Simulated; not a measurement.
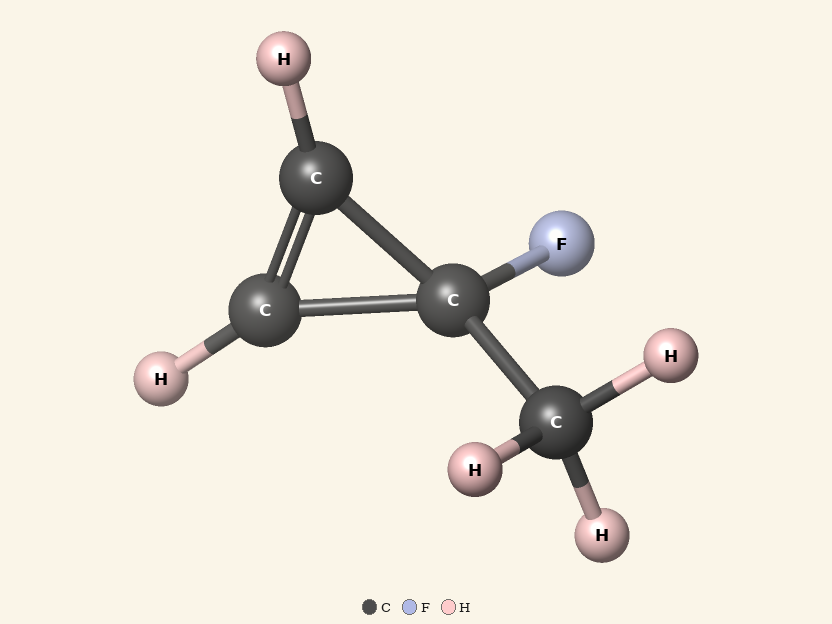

Starting geometry of the run.

Input file:

```yaml
crystal:
  periodic: [false, false, false]
  atoms:
    - {symbol: C, position_ang: [-0.677282, -1.056916, -0.340122]}
    - {symbol: C, position_ang: [0.311036, -0.105453, 0.262259]}
    - {symbol: F, position_ang: [1.170895, -0.829686, 1.093178]}
    - {symbol: C, position_ang: [0.070409, 1.287248, 0.637051]}
    - {symbol: C, position_ang: [0.873278, 1.088787, -0.366755]}
    - {symbol: H, position_ang: [-1.252158, -1.555747, 0.443436]}
    - {symbol: H, position_ang: [-0.161404, -1.825274, -0.920446]}
    - {symbol: H, position_ang: [-1.366186, -0.524605, -0.996264]}
    - {symbol: H, position_ang: [-0.414619, 1.975418, 1.310504]}
    - {symbol: H, position_ang: [1.529232, 1.494929, -1.119843]}
basis:
  gaussian: {orbitals: "6-31G*"}
hamiltonian: {xc: {name: PBE}}
md: {timestep: 0.5 fs, n_steps: 20, ensemble: nvt_langevin, temperature: 700, initial_velocities: maxwell_boltzmann, friction: 0.01, seed: 743}
```

It was started with:

```sh
dft run in.yaml --threads 2 --pin off --events-out ev --progress --plain --max-ram 4352MiB
```

What the program printed (its end):

```
mean field -6935.15587075 eV, -254.8622774327 hartree, gradient 8.1e-6 eV, S^2 0.000000; 1 other end points of the search recorded, 0 dependent functions left out
the calculation of the forces begins
reference -6935.15589076 eV, -254.8622781681 hartree; 19, 19 occupied and 66, 66 virtual orbitals, 1004 factors
md step    20: t =    10.00 fs  T =   308.4 K  F+E_penalty+E_count = -6935.15587075 eV  E_kin = 0.398682 eV  (49 SCF iters)
Total energy: -6935.15589076 eV, -254.8622781681 hartree
Atom 0 at    -0.641087    -1.151384    -0.343035 Å, force     0.320747     2.041660     1.410120 eV/Å
Atom 1 at     0.317098    -0.117186     0.323227 Å, force    -0.180370     0.966850    -1.104423 eV/Å
Atom 2 at     1.193958    -0.812424     1.145521 Å, force     0.392003     0.070706     0.115628 eV/Å
Atom 3 at     0.082308     1.308248     0.645123 Å, force     0.326956    -0.129220    -1.443778 eV/Å
Atom 4 at     0.809072     1.198430    -0.469704 Å, force    -0.732820    -2.460144     1.927457 eV/Å
Atom 5 at    -1.320025    -1.674863     0.361361 Å, force     0.125574     0.286090    -0.093495 eV/Å
Atom 6 at     0.012233    -1.855830    -0.793108 Å, force     0.597225    -1.124559    -0.864441 eV/Å
Atom 7 at    -1.171312    -0.549563    -1.075949 Å, force    -0.603212    -0.288310    -0.489334 eV/Å
Atom 8 at    -0.430944     2.034277     1.253969 Å, force    -0.240259     0.286789     0.549734 eV/Å
Atom 9 at     1.411934     1.507912    -1.315545 Å, force    -0.005844     0.350137    -0.007469 eV/Å
Dipole moment:    -0.170484     0.214254    -0.223899 e Å
```

Self-consistency was reached.

Run time: the run behind this (10 atoms in its input) took 33 s of wall time on 2 threads of Arm Neoverse V1. The host was shared, so the time is rough. The program was a development build.
